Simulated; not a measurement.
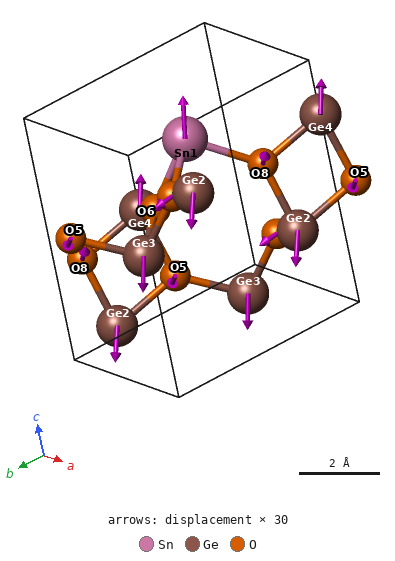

A relaxation of solid SnGe3O4 (a generated structure, set up in P1). The starting structure is drawn; purple arrows show the displacements (the part carried along by the change of the cell is left out), magnified 30 times.

The picture is a ball-and-stick view of the cell of the calculation, seen from a free direction.

Computed with DFT PBE, scalar-relativistic, plane waves, PAW. Settings: plane-wave cutoff 420 eV; k-point mesh 6 × 6 × 6; occupations gaussian; smearing width 0.02 eV; no spin polarisation; cell relaxed at fixed volume; force threshold 0.01 eV/Å; at most 30 steps.

> What happened in the run?

After 5 accepted moves (6 points after the start) the energy has fallen by 3.7 meV per atom. The largest force component goes from 0.47 to 0.008 eV/Å. Pressure: 2.36 GPa at the start and 0.34 GPa at the end. The SCF was repeated once at an unchanged geometry on a basis and grid sized afresh for the cell, which shifted the energy by 0.1 meV per atom at most. The largest move relative to the cell is that of the Sn atom, 0.037 Å roughly along [1 0 3]. Largest moves by element: Sn 0.037 Å, Ge 0.032 Å, O 0.022 Å. The drawn cell changes at constant volume: a 5.025 → 5.042 Å (+0.3 %), b 5.611 → 5.667 Å (+1.0 %), c 6.289 → 6.211 Å (−1.2 %), α 107.4° → 107.2°, β 112.8° → 113.1°. Near-neighbour distances that change, for instance: O–Sn 2.138 → 2.159 Å, O–Sn 2.152 → 2.173 Å, Ge–O 1.961 → 1.980 Å, O–Sn 2.106 → 2.125 Å. The space group stays P1 (No. 1).

Limits of the set-up: without a dispersion correction the spacing of layers or molecules that only dispersion holds together is unreliable.

Time and hardware: the PBE fixed-volume relaxation behind this (8 atoms in its input) needed 3.1 min of wall time on 4 threads of Arm Neoverse V1, with a peak memory of 0.9 GiB. The command was `dft run input.yaml --threads 4 --pin off --max-ram 8192MiB --backend cpu --events-out ev --progress --plain --runs-dir out`. The host was shared, and the program was a development build.
